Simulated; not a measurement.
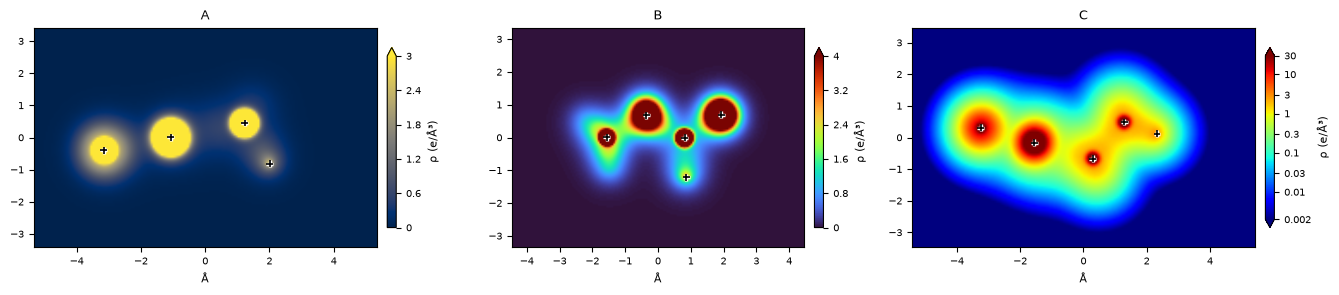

The total electron density of 3 systems, each on a plane through atoms (crosses mark nuclei in the plane).

All numbers below come from RKS PBE0-D4/def2-TZVPP.

System 1: C₂H₅FZn (SMILES C[CH2][Zn][F]), the plane of atoms C1, C2 and Zn3. Geometry: PBE0-D4/def2-TZVP.

```xyz
9

C    -0.3482    1.0907   -0.0342
C    -0.0459   -0.2758    0.5752
Zn    0.6962   -1.5735   -0.6421
F     1.3727   -2.7585   -1.7490
H    -1.0735    1.0256   -0.8487
H    -0.7655    1.7719    0.7145
H     0.5480    1.5675   -0.4381
H     0.6585   -0.1777    1.4069
H    -0.9537   -0.7165    0.9986
```

System 2: CH₃BF₂O (SMILES FBOCF), the plane of atoms F1, B2 and O3. Geometry: PBE0-D4/def2-TZVP.

```xyz
8

F    -1.7317   -1.8449    0.2455
B    -1.1087   -0.7131   -0.0132
O     0.1783   -0.6090    0.3883
C     0.9179    0.5261    0.0964
F     1.6022    0.3288   -1.0677
H    -1.6849    0.1783   -0.5648
H     0.2749    1.4020   -0.0377
H     1.6442    0.6745    0.8972
```

System 3: ClH₃SiZn (SMILES [SiH3][Zn][Cl]), the plane of atoms Zn2, Si1 and H6. Geometry: PBE0-D4/def2-TZVP.

```xyz
6

Si   -0.6591    0.4024   -0.3939
Zn    1.1329   -0.7075    0.6446
Cl    2.7462   -1.7081    1.5802
H    -0.4798    0.4197   -1.8706
H    -1.9451   -0.2798   -0.0873
H    -0.7530    1.8093    0.0808
```

> Match each panel to its system.

Panel A is system 3, ClH₃SiZn: the plane holds Si, Zn, Cl and H. Zn–Cl (2.12 Å): ρ at the midpoint is about 0.71 e/Å³. Panel B is system 2, CH₃BF₂O: the plane holds F, B, O, C and H. B–F (1.32 Å): the density is about 2.3 e/Å³ at the midpoint. Panel C is system 1, C₂H₅FZn: the plane holds C, Zn, F and H. C–C (1.53 Å): ρ is about 1.6 e/Å³ halfway.

Run times: 3 timed runs behind this (PBE0-D4/def2-TZVPP single point; inputs of 6 to 9 atoms) needed 2.8 to 4.8 s of wall time each, on 2 to 4 threads of various Arm Neoverse processors. Launch command of the longest: `dft run in.yaml --threads 2 --pin off --events-out ev --progress --plain --max-ram 4352MiB`. The hosts were shared with other jobs. The program was a development build.
